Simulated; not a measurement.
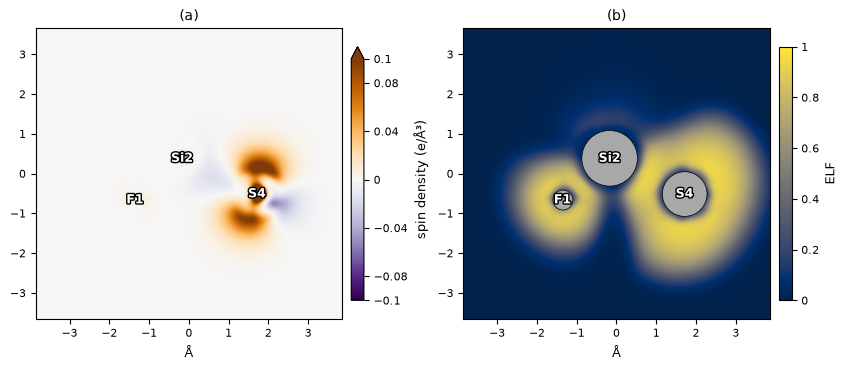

*ClF₂SSi (SMILES F[Si](F)([S])Cl) (doublet). (a) spin density (α minus β); (b) electron localisation function on the plane of atoms F1, Si2 and S4. Grey discs cover the atomic cores in the ELF map.*

Geometry: PBE0-D4/def2-TZVP.

These are results of an electronic-structure code, UKS PBE0-D4/def2-TZVPP, not measurements.

Input

```
crystal:
  periodic: [false, false, false]
  atoms:
    - {symbol: F, position_ang: [0.138916, -0.249718, 1.614786]}
    - {symbol: Si, position_ang: [0.063925, -0.093862, 0.048637]}
    - {symbol: F, position_ang: [1.086455, -1.144858, -0.528054]}
    - {symbol: S, position_ang: [-1.870534, -0.354872, -0.697755]}
    - {symbol: Cl, position_ang: [0.631139, 1.769711, -0.479012]}
basis:
  gaussian: {orbitals: def2-TZVPP}
magnetization: {spin_polarized: true, initial_magnetization: 1}
hamiltonian: {xc: pbe0, dispersion: d4}
output: {orbitals: {seedname: orbitals}}
```

Run with:

```sh
dft run in.yaml --threads 4 --pin off --events-out ev --progress --plain --max-ram 10444MiB
```

Question: Interpret the plot.

Answer:
- The section cuts through F, Si and S sites.
- Si–F (1.58 Å): the ELF peaks at about 0.85 in the valence shell of F, 0.6 Å from its nucleus, and is about 0.35 at the midpoint.
- Si–S (2.09 Å): the ELF peaks at about 0.90 between the atoms; a covalent bond.
- The ELF also peaks beside S4 and F1, away from the bonds: non-bonding electrons, paired or unpaired.
- The unpaired spin (1 electron) lies mostly on S4 (about 0.9), in electrons by Hirshfeld's partition.

Run time: the PBE0-D4/def2-TZVPP single point behind this (5 atoms in its input) took 11 s on 4 threads of Arm Neoverse V1. The host was shared, so the time is rough. The program was a development build.
